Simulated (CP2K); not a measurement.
**CHClFNSi (SMILES FC1=N[SiH]1Cl): GFN1-xTB**

What is the vertical singlet–triplet gap of CHClFNSi at GFN1-xTB? 

Program for the calculation: CP2K 2026.2.

5 further runs of the same task are left out: 1 that didn't finish, 4 set aside as unsound or not needed.

## (1) The structure to begin with

CHClFNSi has 6 atoms, charge 0, and is taken as a singlet. As SMILES, `FC1=N[SiH]1Cl`. Geometry: relaxed at PBE0-D4/def2-TZVP.

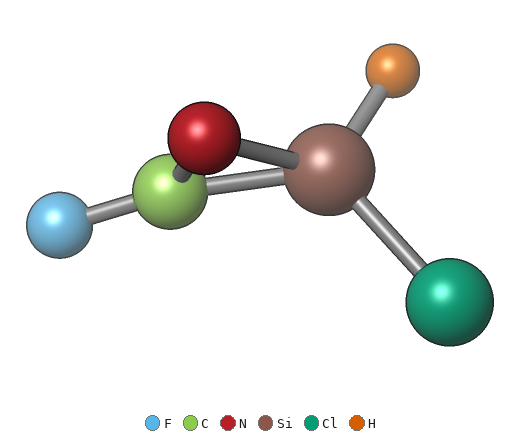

Viewed from a chosen angle; fluorine blue, carbon green, nitrogen red, silicon brown, chlorine teal, hydrogen orange.

## (2) A single-point energy at GFN1-xTB

Contents of calc.inp:

```
&GLOBAL
   PROJECT_NAME calc
   RUN_TYPE ENERGY
   PRINT_LEVEL MEDIUM
&END GLOBAL

&FORCE_EVAL
   METHOD QS
   &DFT
      CHARGE 0
      MULTIPLICITY 1
      &QS
         METHOD XTB
         EPS_DEFAULT 1.0E-10
         &XTB
            GFN_TYPE 1
            CHECK_ATOMIC_CHARGES F
         &END XTB
      &END QS
      &POISSON
         PERIODIC NONE
         POISSON_SOLVER ANALYTIC
      &END POISSON
      &SCF
         SCF_GUESS ATOMIC
         EPS_SCF 1.0E-07
         MAX_SCF 50
         &OT ON
            MINIMIZER DIIS
            PRECONDITIONER FULL_SINGLE_INVERSE
         &END OT
         &OUTER_SCF
            EPS_SCF 1.0E-07
            MAX_SCF 8
         &END OUTER_SCF
      &END SCF
      &PRINT
         &MOMENTS
            PERIODIC F
            REFERENCE COM
            MAX_MOMENT 1
         &END MOMENTS
         &MO_CUBES
            NLUMO 3
            NHOMO -1
            WRITE_CUBE F
         &END MO_CUBES
         &HIRSHFELD OFF
         &END HIRSHFELD
      &END PRINT
   &END DFT
   &SUBSYS
      &CELL
         ABC [angstrom] 18.1 20.4 18.6
         PERIODIC NONE
      &END CELL
      &COORD
         F      8.994950     8.024250     8.456850
         C      9.053250     9.261850     8.883450
         N     10.076950     9.913850     9.256550
         Si     8.602750    10.898750     9.330350
         Cl     8.310950    12.375750     7.979050
         H      8.023050    11.294950    10.620950
      &END COORD
   &END SUBSYS
&END FORCE_EVAL
```

Run with:

```sh
OMP_NUM_THREADS=1 cp2k.psmp -i calc.inp > calc.out 2>&1
```

The program printed:

```text
CP2K| version string:                                       CP2K version 2026.2
[...]
 GLOBAL| Method name                                                        CP2K
[...]
 GLOBAL| Run type                                                         ENERGY
[...]
                             - Atoms:                                          6
[...]
                             - Spherical basis functions:                     32
[...]
 Number of electrons:                                                         28
[...]
     1 OT DIIS     0.80E-01    0.0     0.15005094       -16.8881343451 -1.69E+01
[...]
    22 OT DIIS     0.80E-01    0.0     0.00000008       -17.0906101164 -7.18E-13
  *** SCF run converged in    22 steps ***
[...]
 TB_DIPOLE| Moment [Debye]         -2.29456868       1.97195449       0.48035469
 TB_DIPOLE| Derivative [a.u.]       0.00000000       0.00000000       0.00000000
[...]
 ENERGY| Total FORCE_EVAL ( QS ) energy [hartree]            -17.090610116369817
[...]
```

Run time: 0.57 s. Hardware: 1 thread of Arm Neoverse V1, shared host.

## (3) The triplet

Contents of gas.inp:

```
&FORCE_EVAL
  METHOD QUICKSTEP
  &DFT
    MULTIPLICITY 3
    SPIN_POLARIZED T
    &QS
      METHOD XTB
      EPS_DEFAULT 1.0E-10
      &XTB
        GFN_TYPE 1
        CHECK_ATOMIC_CHARGES F
      &END XTB
    &END QS
    # no periodic images
    &POISSON
      PERIODIC NONE
      POISSON_SOLVER ANALYTIC
    &END POISSON
    # SCF settings
    &SCF
      SCF_GUESS ATOMIC
      EPS_SCF 1.0E-07
      MAX_SCF 50
      &OT
        MINIMIZER DIIS
        PRECONDITIONER FULL_SINGLE_INVERSE
      &END OT
      &OUTER_SCF
        EPS_SCF 1.0E-07
        MAX_SCF 8
      &END OUTER_SCF
    &END SCF
    &PRINT
      &MOMENTS
        PERIODIC F
        REFERENCE COM
        MAX_MOMENT 1
      &END MOMENTS
      &MO_CUBES
        NLUMO 3
        NHOMO -1
        WRITE_CUBE F
      &END MO_CUBES
      &HIRSHFELD OFF
      &END HIRSHFELD
    &END PRINT
  &END DFT
  # atoms, cell and kinds
  &SUBSYS
    &CELL
      ABC 18.1 20.4 18.6
      PERIODIC NONE
    &END CELL
    &COORD
      F      8.994950     8.024250     8.456850
      C      9.053250     9.261850     8.883450
      N     10.076950     9.913850     9.256550
      Si     8.602750    10.898750     9.330350
      Cl     8.310950    12.375750     7.979050
      H      8.023050    11.294950    10.620950
    &END COORD
  &END SUBSYS
&END FORCE_EVAL
&GLOBAL
  PROJECT_NAME gas
  RUN_TYPE ENERGY
  PRINT_LEVEL MEDIUM
&END GLOBAL
```

Run with:

```sh
OMP_NUM_THREADS=1 cp2k.psmp -i gas.inp -o gas.out
```

The program printed:

```text
CP2K| version string:                                       CP2K version 2026.2
[...]
 GLOBAL| Method name                                                        CP2K
[...]
 GLOBAL| Run type                                                         ENERGY
[...]
                             - Atoms:                                          6
[...]
                             - Spherical basis functions:                     32
[...]
 Number of electrons:                                                         15
[...]
     1 OT DIIS     0.80E-01    0.0     0.06276650       -16.8136350086 -1.68E+01
[...]
    28 OT DIIS     0.80E-01    0.0     0.00000008       -16.9818406580 -1.58E-12
  *** SCF run converged in    28 steps ***
[...]
 TB_DIPOLE| Moment [Debye]         -2.14767549       2.30013772       0.66950880
 TB_DIPOLE| Derivative [a.u.]       0.00000000       0.00000000       0.00000000
[...]
 ENERGY| Total FORCE_EVAL ( QS ) energy [hartree]            -16.981840657987089
[...]
```

Wall time 0.83 s (1 thread of Arm Neoverse V1, shared host).

## (4) Outcome

At GFN1-xTB:

| quantity | value |
| --- | --- |
| singlet: total energy | -17.09061 Eh |
| singlet: dipole moment (from atomic charges alone) | 3.06 D |
| singlet: HOMO energy | -10.41 eV |
| singlet: dispersion energy | -5.50 kJ/mol |
| triplet: total energy | -16.98184 Eh |
| triplet: dipole moment (from atomic charges alone) | 3.22 D |
| triplet: HOMO energy (highest over α and β) | -7.23 eV |
| triplet: dispersion energy | -5.50 kJ/mol |
| vertical energy of the triplet above the singlet | 2.960 eV |

In words: The method runs without spin polarisation, so open shells lack the exchange term that lowers high spin: such gaps come out too high and can have the wrong sign. At this shape the triplet lies 2.96 eV (68 kcal/mol) above the singlet. The dipole (singlet) comes from point charges on the atoms alone, without atomic dipoles, so it is partial. The dipole (triplet) comes from point charges on the atoms alone, without atomic dipoles, so it is partial.
